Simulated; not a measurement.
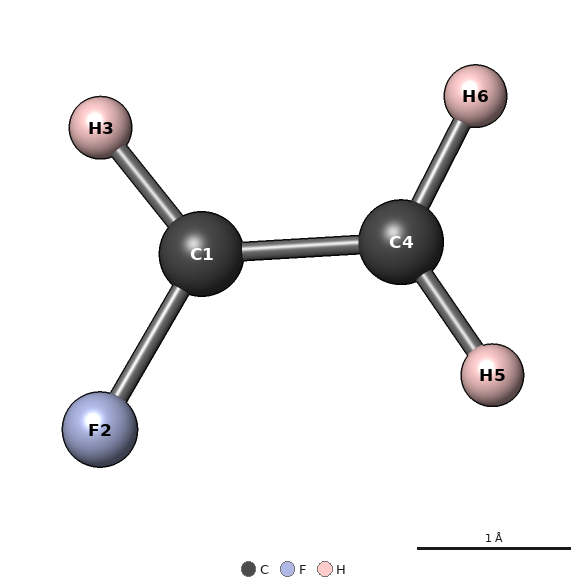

Numbered structure. The computed structure is the end point of a PBE0-D4/def2-TZVP optimisation.

Give these bond angles: F2–C1–H3, F2–C1–C4, H3–C1–C4, C1–C4–H5, C1–C4–H6, H5–C4–H6.

```csv
angle,degrees
F2–C1–H3,112.0
F2–C1–C4,122.3
H3–C1–C4,125.7
C1–C4–H5,121.6
C1–C4–H6,119.2
H5–C4–H6,119.2
```

The PBE0-D4/def2-TZVP relaxation behind this (6 atoms in its input) took 8.5 s of wall time on 2 threads of Arm Neoverse V1. The host was shared with other jobs. The program was a development build.
